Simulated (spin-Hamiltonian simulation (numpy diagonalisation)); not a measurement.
# EPR of Ni²⁺ as the crystal turns

Each point is a computed resonance of Ni²⁺ at 94 GHz for one direction of the field in the zx plane. Spin S = 1; g⊥ = 2.2393 and g∥ = 2.2277; D = 1360 MHz. Nuclei are left out.

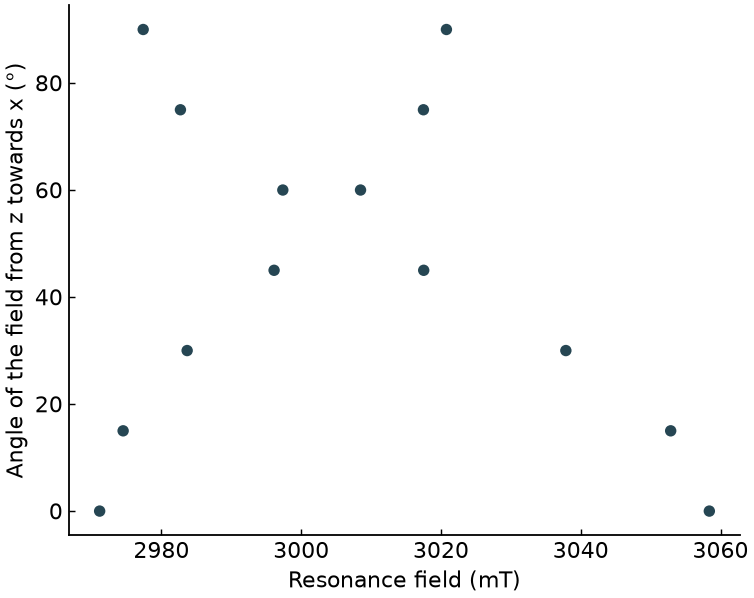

A spin of 1 has two allowed transitions in a strong field. With the field along z the lines run from 2971.2 to 3058.4 mT. Among the angles drawn the pattern is narrowest at 60°, near the magic angle of 54.7° at which 3 cos²θ − 1, and with it the first-order shift by D, vanishes.
